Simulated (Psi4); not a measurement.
C2H5O: energy and gradient calculation

System: C2H5O, multiplicity 2, SMILES [CH2]OC.
Method: PBE0/def2-SVP, UKS (Psi4 1.11).

The geometry comes from this level: PBE0-D4/def2-TZVP.

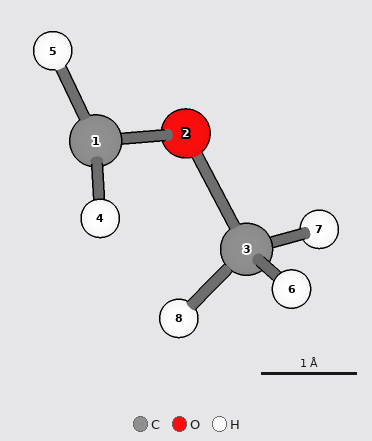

**Figure 1.** The structure (ball-and-stick view, seen at a tilt; atoms are numbered from 1 in the order of the input). Bond lengths as drawn: C–H 1.08 to 1.10 Å and C–O 1.35 to 1.41 Å.

### Results in brief

- outcome: converged
- total energy: −154.067200 hartree
- basis functions: 67
- largest force: 0.606 eV/Å
- ⟨S²⟩: 0.754
- dipole moment: 1.38 D
- hardware: 1 thread of Intel Xeon @ 2.80GHz (Skylake/Cascade Lake), 24 GiB of memory available, shared host
- wall time: 25 s
- peak memory: 1.1 GiB

### The input (run_ase.py)
```python
import numpy as np
from ase.calculators.psi4 import Psi4
from ase.io import read

atoms = read('c2h5o.xyz')
calc = Psi4(atoms=atoms, method='pbe0', basis='def2-SVP', memory='1600MB', num_threads=1, charge=0, multiplicity=2, label='calc', reference='uks')
calc.psi4.set_options({'puream': True, 'e_convergence': 1e-09, 'd_convergence': 1e-08, 'scf_type': 'pk', 'dft_radial_points': 99, 'dft_spherical_points': 590, 'maxiter': 200})
atoms.calc = calc

forces = atoms.get_forces()
print(f'energy: {atoms.get_potential_energy():.6f} eV')
print('forces / eV A^-1')
print(np.round(forces, 5))
```

### File c2h5o.xyz
```
8
C2H5O
C     -0.586500     0.912900    -0.728600
O      0.587900     0.317800    -0.452300
C      0.505300    -0.758100     0.453600
H     -1.396600     0.822300    -0.011300
H     -0.505100     1.765500    -1.387400
H      0.073100    -0.432300     1.407000
H      1.519500    -1.117200     0.622000
H     -0.105500    -1.568000     0.041200
```

Launched with:
```bash
python run_ase.py
```

### Output
```
gradient() will perform analytic gradient computation.

   => Loading Basis Set <=

    Name: DEF2-SVP
    Role: ORBITAL
    Keyword: BASIS

         ---------------------------------------------------------
                                   SCF
                              UKS Reference
                        1 Threads,   1525 MiB Core
         ---------------------------------------------------------

  ==> Geometry <==

    Molecular point group: c1
    Full point group: C1

    Geometry (in Angstrom), charge = 0, multiplicity = 2:

       Center              X                  Y                   Z               Mass
    ------------   -----------------  -----------------  -----------------  -----------------
         C           -0.764391348089     0.770631196719    -0.509704572868    12.000000000000
         O            0.410008651911     0.175531196719    -0.233404572868    15.994914619570
         C            0.327408651911    -0.900368803281     0.672495427132    12.000000000000
         H           -1.574491348089     0.680031196719     0.207595427132     1.007825032230
         H           -0.682991348089     1.623231196719    -1.168504572868     1.007825032230
         H           -0.104791348089    -0.574568803281     1.625895427132     1.007825032230
         H            1.341608651911    -1.259468803281     0.840895427132     1.007825032230
         H           -0.283391348089    -1.710268803281     0.260095427132     1.007825032230

  Running in c1 symmetry.

  Rotational constants: A =      1.59003  B =      0.36177  C =      0.31345 [cm^-1]
  Rotational constants: A =  47667.92825  B =  10845.66453  C =   9397.07844 [MHz]
  Nuclear repulsion =   77.767758162902197

  Charge       = 0
  Multiplicity = 2
  Electrons    = 25
  Nalpha       = 13
  Nbeta        = 12

  ==> Algorithm <==

  SCF Algorithm Type is PK.
  DIIS enabled.
  MOM disabled.
  Fractional occupation disabled.
  Guess Type is SAD.
  Energy threshold   = 1.00e-09
  Density threshold  = 1.00e-08
  Integral threshold = 1.00e-12

  ==> Primary Basis <==

  Basis Set: DEF2-SVP
    Blend: DEF2-SVP
    Number of shells: 33
    Number of basis functions: 67
    Number of Cartesian functions: 70
    Spherical Harmonics?: true
    Max angular momentum: 2

  ==> DFT Potential <==

   => LibXC <=

    Version 7.1.2

   => Composite Functional: PBE0 <=

    PBE0 Hyb-GGA Exchange-Correlation Functional

    Deriv               =              1
    GGA                 =           TRUE
    Meta                =          FALSE

    Exchange Hybrid     =           TRUE
    MP2 Hybrid          =          FALSE

   => Exchange Functionals <=

    0.7500   Perdew, Burke & Ernzerhof

   => Exact (HF) Exchange <=

    0.2500               HF

   => Correlation Functionals <=

    1.0000   Perdew, Burke & Ernzerhof

   => LibXC Density Thresholds  <==

    XC_HYB_GGA_XC_PBEH:  1.00E-15

   => Molecular Quadrature <=

    Radial Scheme          =       TREUTLER
    Pruning Scheme         =           NONE
    Nuclear Scheme         =       TREUTLER

    Blocking Scheme        =         OCTREE
    BS radius alpha        =              1
    Pruning alpha          =              1
    Radial Points          =             99
    Spherical Points       =            590
    Total Points           =         443406
    Total Blocks           =           3225
    Max Points             =            256
    Max Functions          =             67
    Weights Tolerance      =       1.00E-15

  ==> Integral Setup <==

  Using in-core PK algorithm.
   Calculation information:
      Number of atoms:                   8
      Number of AO shells:              33
      Number of primitives:             61
      Number of atomic orbitals:        70
      Number of basis functions:        67

      Integral cutoff                 1.00e-12
      Number of threads:                 1

  Performing in-core PK
  Using 5191562 doubles for integral storage.
  We computed 156338 shell quartets total.
  Whereas there are 157641 unique shell quartets.

  ==> DiskJK: Disk-Based J/K Matrices <==

    J tasked:                  Yes
    K tasked:                  Yes
    wK tasked:                  No
    Memory [MiB]:              365
    Schwarz Cutoff:          1E-12

  Cached 100.0% of DFT collocation blocks in 0.761 [GiB].

  Minimum eigenvalue in the overlap matrix is 1.0872332555E-02.
  Reciprocal condition number of the overlap matrix is 2.0456556266E-03.
    Using symmetric orthogonalization.

  ==> Pre-Iterations <==

  SCF Guess: Superposition of Atomic Densities via on-the-fly atomic UHF (no occupation information).

   -------------------------
    Irrep   Nso     Nmo
   -------------------------
     A         67      67
   -------------------------
    Total      67      67
   -------------------------

  ==> Iterations <==

                        Total Energy        Delta E     RMS |[F,P]|

   @UKS iter SAD:  -153.57833963667883   -1.53578e+02   0.00000e+00
   @UKS iter   1:  -153.93593872655202   -3.57599e-01   7.26004e-03 ADIIS/DIIS
   @UKS iter   2:  -153.95797720358328   -2.20385e-02   6.76959e-03 ADIIS/DIIS
   @UKS iter   3:  -154.06565773452510   -1.07681e-01   9.26761e-04 ADIIS/DIIS
   @UKS iter   4:  -154.06688975094988   -1.23202e-03   3.87250e-04 ADIIS/DIIS
   @UKS iter   5:  -154.06717651360520   -2.86763e-04   8.95391e-05 DIIS
   @UKS iter   6:  -154.06719730785804   -2.07943e-05   2.44137e-05 DIIS
   @UKS iter   7:  -154.06719945764652   -2.14979e-06   1.36898e-05 DIIS
   @UKS iter   8:  -154.06720009445081   -6.36804e-07   2.77838e-06 DIIS
   @UKS iter   9:  -154.06720012262093   -2.81701e-08   6.10840e-07 DIIS
   @UKS iter  10:  -154.06720012408522   -1.46429e-09   1.38817e-07 DIIS
   @UKS iter  11:  -154.06720012418265   -9.74296e-11   2.66862e-08 DIIS
   @UKS iter  12:  -154.06720012418654   -3.89377e-12   8.39534e-09 DIIS
  Energy and wave function converged.

  ==> Post-Iterations <==

   Electrons on quadrature grid:
      Nalpha   =   12.9999998951 ; deviation = -1.049e-07
      Nbeta    =   11.9999998282 ; deviation = -1.718e-07
      Ntotal   =   24.9999997234 ; deviation = -2.766e-07

   @Spin Contamination Metric:   3.527783326E-03
   @S^2 Expected:                7.500000000E-01
   @S^2 Observed:                7.535277833E-01
   @S   Expected:                5.000000000E-01
   @S   Observed:                5.000000000E-01

    Orbital Energies [Eh]
    ---------------------

    Alpha Occupied:

       1A    -19.241258     2A    -10.282914     3A    -10.267668
       4A     -1.086564     5A     -0.746760     6A     -0.637903
       7A     -0.511840     8A     -0.503194     9A     -0.486298
      10A     -0.404181    11A     -0.364174    12A     -0.343326
      13A     -0.181183

    Alpha Virtual:

      14A      0.079858    15A      0.119661    16A      0.131497
      17A      0.138473    18A      0.148613    19A      0.166462
      20A      0.264338    21A      0.449737    22A      0.462773
      23A      0.472584    24A      0.480694    25A      0.514578
      26A      0.533500    27A      0.649593    28A      0.658664
      29A      0.669113    30A      0.672047    31A      0.702280
      32A      0.717113    33A      0.824185    34A      0.996808
      35A      1.046908    36A      1.137183    37A      1.237049
      38A      1.250574    39A      1.418711    40A      1.490519
      41A      1.512288    42A      1.522286    43A      1.566643
      44A      1.686981    45A      1.724820    46A      1.761223
      47A      1.795511    48A      1.844419    49A      1.860187
      50A      1.916150    51A      2.021790    52A      2.070553
      53A      2.177425    54A      2.227074    55A      2.325521
      56A      2.337317    57A      2.417207    58A      2.678225
      59A      2.723898    60A      2.820406    61A      2.872673
      62A      2.902776    63A      2.936716    64A      3.093417
      65A      3.148968    66A      3.402496    67A      3.524459

    Beta Occupied:

       1A    -19.235589     2A    -10.283132     3A    -10.253397
       4A     -1.074146     5A     -0.737314     6A     -0.616419
       7A     -0.504506     8A     -0.494735     9A     -0.470319
      10A     -0.399544    11A     -0.343864    12A     -0.321577

    Beta Virtual:

      13A     -0.011273    14A      0.082674    15A      0.128200
      16A      0.135974    17A      0.141835    18A      0.155044
      19A      0.173065    20A      0.275994    21A      0.460837
      22A      0.471359    23A      0.482239    24A      0.487845
      25A      0.547985    26A      0.576274    27A      0.655220
      28A      0.662324    29A      0.672597    30A      0.677388
      31A      0.709397    32A      0.724758    33A      0.831377
      34A      1.014240    35A      1.056742    36A      1.148304
      37A      1.246756    38A      1.263768    39A      1.426706
      40A      1.496634    41A      1.520431    42A      1.528514
      43A      1.570590    44A      1.690648    45A      1.727616
      46A      1.764681    47A      1.823053    48A      1.848607
      49A      1.865706    50A      1.935149    51A      2.033448
      52A      2.109860    53A      2.184928    54A      2.254983
      55A      2.331449    56A      2.343960    57A      2.422800
      58A      2.680157    59A      2.731384    60A      2.826453
      61A      2.876484    62A      2.918088    63A      2.947886
      64A      3.108785    65A      3.163609    66A      3.409929
      67A      3.529080

    Final Occupation by Irrep:
              A
    DOCC [    12 ]
    SOCC [     1 ]
    NA   [    13 ]
    NB   [    12 ]

  @UKS Final Energy:  -154.06720012418654

   => Energetics <=

    Nuclear Repulsion Energy =             77.7677581629021972
    One-Electron Energy =                -362.4562287292726523
    Two-Electron Energy =                 146.6228555779133842
    DFT Exchange-Correlation Energy =     -16.0015851357294530
    Empirical Dispersion Energy =           0.0000000000000000
    VV10 Nonlocal Energy =                  0.0000000000000000
    Total Energy =                       -154.0672001241865416

  UHF NO Occupations:
  HONO-2 :   11  A 1.9995787
  HONO-1 :   12  A 1.9989884
  HONO-0 :   13  A 1.0000000
  LUNO+0 :   14  A 0.0010116
  LUNO+1 :   15  A 0.0004213
  LUNO+2 :   16  A 0.0001917
  LUNO+3 :   17  A 0.0000947

Computation Completed

Properties will be evaluated at   0.000000,   0.000000,   0.000000 [a0]

Properties computed using the SCF density matrix

 Multipole Moments:

 ------------------------------------------------------------------------------------
     Multipole            Electronic (a.u.)      Nuclear  (a.u.)        Total (a.u.)
 ------------------------------------------------------------------------------------

 L = 1.  Multiply by 2.5417464519 to convert [e a0] to [Debye]
 Dipole X            :          1.0467710           -1.2205433           -0.1737723
 Dipole Y            :          0.8936408           -1.1625975           -0.2689567
 Dipole Z            :         -1.2136539            1.6544282            0.4407742
 Magnitude           :                                                    0.5448086

 ------------------------------------------------------------------------------------

	total time  =         19 seconds =       0.32 minutes

         ------------------------------------------------------------
                                   SCF GRAD
         ------------------------------------------------------------

  ==> Geometry <==

    Molecular point group: c1
    Full point group: C1

    Geometry (in Angstrom), charge = 0, multiplicity = 2:

       Center              X                  Y                   Z               Mass
    ------------   -----------------  -----------------  -----------------  -----------------
         C           -0.764391348089     0.770631196719    -0.509704572868    12.000000000000
         O            0.410008651911     0.175531196719    -0.233404572868    15.994914619570
         C            0.327408651911    -0.900368803281     0.672495427132    12.000000000000
         H           -1.574491348089     0.680031196719     0.207595427132     1.007825032230
         H           -0.682991348089     1.623231196719    -1.168504572868     1.007825032230
         H           -0.104791348089    -0.574568803281     1.625895427132     1.007825032230
         H            1.341608651911    -1.259468803281     0.840895427132     1.007825032230
         H           -0.283391348089    -1.710268803281     0.260095427132     1.007825032230

  Nuclear repulsion =   77.767758162902197

  ==> Basis Set <==

  Basis Set: DEF2-SVP
    Blend: DEF2-SVP
    Number of shells: 33
    Number of basis functions: 67
    Number of Cartesian functions: 70
    Spherical Harmonics?: true
    Max angular momentum: 2

  ==> DirectJKGrad: Integral-Direct SCF Gradients <==

    Gradient:                    1
    J tasked:                  Yes
    K tasked:                  Yes
    wK tasked:                  No
    Integrals threads:           1
    Schwarz Cutoff:          1E-12

  ==> DFT Potential <==

   => LibXC <=

    Version 7.1.2

   => Composite Functional: PBE0 <=

    PBE0 Hyb-GGA Exchange-Correlation Functional

    Deriv               =              1
    GGA                 =           TRUE
    Meta                =          FALSE

    Exchange Hybrid     =           TRUE
    MP2 Hybrid          =          FALSE

   => Exchange Functionals <=

    0.7500   Perdew, Burke & Ernzerhof

   => Exact (HF) Exchange <=

    0.2500               HF

   => Correlation Functionals <=

    1.0000   Perdew, Burke & Ernzerhof

   => LibXC Density Thresholds  <==

    XC_HYB_GGA_XC_PBEH:  1.00E-15

   => Molecular Quadrature <=

    Radial Scheme          =       TREUTLER
    Pruning Scheme         =           NONE
    Nuclear Scheme         =       TREUTLER

    Blocking Scheme        =         OCTREE
    BS radius alpha        =              1
    Pruning alpha          =              1
    Radial Points          =             99
    Spherical Points       =            590
    Total Points           =         443406
    Total Blocks           =           3225
    Max Points             =            256
    Max Functions          =             67
    Weights Tolerance      =       1.00E-15

  -Total Gradient:
     Atom            X                  Y                   Z
    ------   -----------------  -----------------  -----------------
       1       -0.005745090974     0.005075385973     0.001485056429
       2        0.002009260953     0.002825774052    -0.003273227251
       3       -0.001507682394    -0.008713796031     0.007787112845
       4        0.005484267551     0.000058320327    -0.004723113693
       5       -0.000283885274    -0.005906813505     0.004265216209
       6        0.002174926112    -0.000888442987    -0.005509664689
       7       -0.005286247415     0.002612322010    -0.001451505123
       8        0.003153256444     0.004936495003     0.001415672153

	total time  =          4 seconds =       0.07 minutes
```

### Standard output
```
energy: -4192.382056 eV
forces / eV A^-1
[[ 0.29542 -0.26099 -0.07636]
 [-0.10332 -0.14531  0.16832]
 [ 0.07753  0.44808 -0.40043]
 [-0.28201 -0.003    0.24287]
 [ 0.0146   0.30374 -0.21933]
 [-0.11184  0.04569  0.28332]
 [ 0.27183 -0.13433  0.07464]
 [-0.16215 -0.25384 -0.0728 ]]
```
